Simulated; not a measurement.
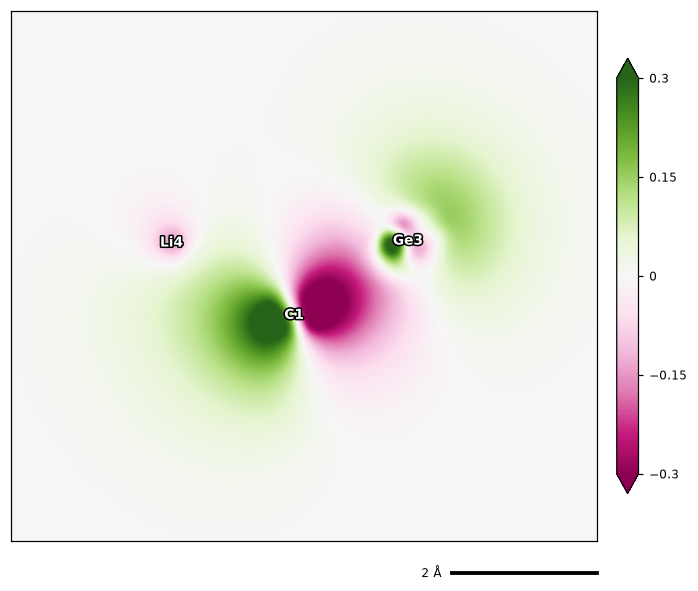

Figure. CHClGeLi (SMILES [Li][CH][Ge][Cl]) (doublet). The HOMO−1 (α) on the plane of atoms Ge3, C1 and Li4 (values in Å⁻³ᐟ²; the overall sign is arbitrary).

Geometry: PBE0-D3(BJ)/def2-SVP.

Level of theory: isolated molecule in a Gaussian basis; Kohn-Sham density functional theory, functional PBE0.

```csv
atom,x (Å),y (Å),z (Å)
C,-1.0549,-0.7302,0.3192
Cl,-2.9834,-0.0392,-2.0597
Ge,-1.2791,0.7596,-0.8069
Li,-1.7701,-0.5565,2.1411
H,-0.8109,-1.7521,-0.0276
```

Question: Describe this orbital and give its energy.

Answer: It lies mainly on C1 (about 55 %), Ge3 (about 20 %) and Cl2 (about 20 %). Its energy is −6.09 eV.

Cost: the run behind this (5 atoms in its input) took 18 s on one thread of Arm Neoverse V1. The host was shared, and the program was a development build.
